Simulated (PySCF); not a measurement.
# NMR shielding calculation of B₂NH₅O

- system: B₂NH₅O, SMILES BOBN
- method: GIAO PBE0/pcSseg-1 NMR shielding, non-relativistic, IEF-PCM water (PySCF 2.14.0)

The geometry comes from this level: PBE0-D3(BJ)/def2-SVP. It belongs to a series of runs on one base structure; here: solvent water. Figures and captions count atoms from 1; the log counts them from 0 in places.

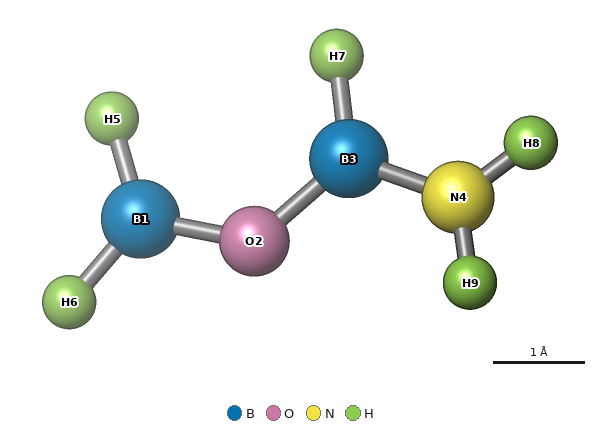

The structure as given in the input (ball-and-stick view, seen at a tilt; atoms are numbered from 1 in the order of the input). Bond lengths as drawn: B–H 1.21 Å, B–N 1.39 Å, B–O 1.35 to 1.39 Å and H–N 1.01 Å.

Results in brief

| quantity | value |
| --- | --- |
| outcome | converged |
| total energy | −182.565828 hartree |
| HOMO | −8.26 eV |
| LUMO | −0.61 eV |
| dipole moment | 2.83 D |
| isotropic shielding, B | 49.8 to 71.0 ppm |
| isotropic shielding, O | 68.5 ppm |
| isotropic shielding, N | 166.8 ppm |
| isotropic shielding, H | 25.8 to 27.1 ppm |
| hardware | 1 CPU thread, shared host |
| wall time | 9.8 s |
| peak memory | 0.48 GiB |

The input
```
{"job": {"kind": "nmr", "xc": "PBE0", "basis": "pcSseg-1", "solvent": "water", "pop": false}, "charge": 0, "multiplicity": 1}
B     -1.771294     0.503793     0.348078
O     -0.667106    -0.269775     0.299680
B      0.581165     0.095804    -0.187730
N      1.620770    -0.821402    -0.074962
H     -1.743157     1.644931    -0.066617
H     -2.777963     0.020415     0.817214
H      0.759606     1.179946    -0.694891
H      2.557484    -0.630822    -0.399400
H      1.494722    -1.730995     0.351657
```

The first line tells a small driver script what to run in PySCF; the rest is the geometry in Å.

Launched with:
```bash
OMP_NUM_THREADS=1 python <driver script> task.json out
```

What the program printed
```
coarse grid: 7424 points
cycle   1  E = -182.4622082600  dE =  2.904e-01  |g| = 6.345e-01  |ddm| = 2.396e+00
cycle   2  E = -182.3568898867  dE =  1.053e-01  |g| = 9.884e-01  |ddm| = 1.151e+00
cycle   3  E = -182.5368271112  dE = -1.799e-01  |g| = 7.499e-02  |ddm| = 7.740e-01
cycle   4  E = -182.5376193073  dE = -7.922e-04  |g| = 4.035e-02  |ddm| = 5.658e-02
cycle   5  E = -182.5379305665  dE = -3.113e-04  |g| = 8.020e-03  |ddm| = 2.454e-02
cycle   6  E = -182.5379463512  dE = -1.578e-05  |g| = 9.087e-04  |ddm| = 6.873e-03
cycle   7  E = -182.5379465740  dE = -2.229e-07  |g| = 8.640e-05  |ddm| = 1.001e-03
final grid: 71480 points
cycle   8  E = -182.5658172641  dE = -2.420e-05  |g| = 7.527e-03  |ddm| = 1.421e-02
cycle   9  E = -182.5658041699  dE =  1.309e-05  |g| = 1.140e-02  |ddm| = 9.426e-03
cycle  10  E = -182.5658281094  dE = -2.394e-05  |g| = 7.330e-04  |ddm| = 6.243e-03
cycle  11  E = -182.5658282352  dE = -1.258e-07  |g| = 1.994e-04  |ddm| = 7.816e-04
cycle  12  E = -182.5658282414  dE = -6.188e-09  |g| = 8.076e-05  |ddm| = 1.507e-04
cycle  13  E = -182.5658282427  dE = -1.383e-09  |g| = 7.871e-06  |ddm| = 5.226e-05
cycle  14  E = -182.5658282428  dE = -1.387e-11  |g| = 2.519e-06  |ddm| = 9.497e-06
```

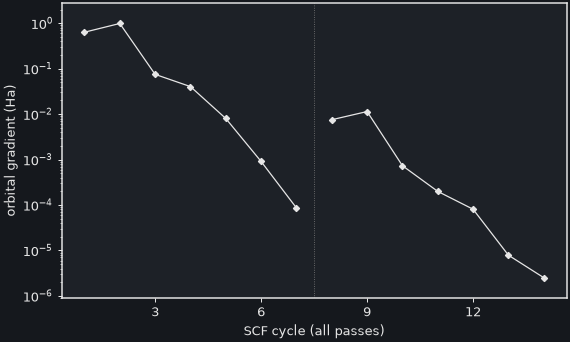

Convergence of the self-consistent field: orbital gradient against the SCF cycle. The dotted line marks the change from a coarse to the final integration grid. The first 7 cycles use a coarse grid, the final grid takes over at cycle 8, and the field converges after 14 cycles in all.

```
converged SCF energy = -182.5658282428

GIAO shielding tensors (ppm)
atom      isotropic    diamagn.    paramagn.     s11        s22        s33       span
  0 B       49.781     193.887    -144.106      6.170     43.753     99.420     93.250
  1 O       68.485     395.107    -326.622   -108.377    -63.533    377.367    485.744
  2 B       71.027     195.624    -124.597     34.626     84.769     93.687     59.061
  3 N      166.772     318.608    -151.835     70.281    208.241    221.796    151.515
  4 H       25.831      29.767      -3.936     24.923     25.840     26.731      1.808
  5 H       25.897      29.108      -3.212     25.533     25.866     26.292      0.759
  6 H       26.795      30.556      -3.761     25.202     26.306     28.877      3.675
  7 H       27.062      28.961      -1.899     22.772     24.184     34.231     11.459
  8 H       27.132      30.140      -3.008     22.538     24.149     34.710     12.172
```

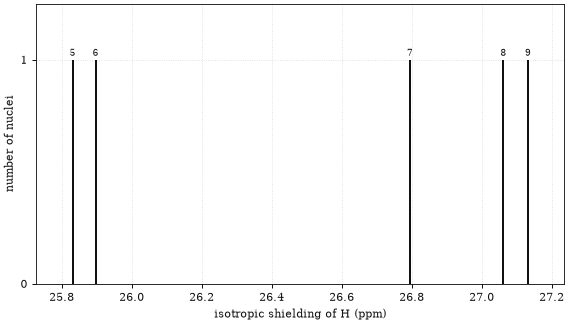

Isotropic shieldings of the hydrogen nuclei in this fixed geometry, labelled by atom number; shielding grows to the right, so chemical shift grows to the left. The least shielded is H5 (25.8 ppm), the most shielded H9 (27.1 ppm).

Hardware used: one thread of Intel Xeon at 2.5 GHz. The machine was shared with other jobs.
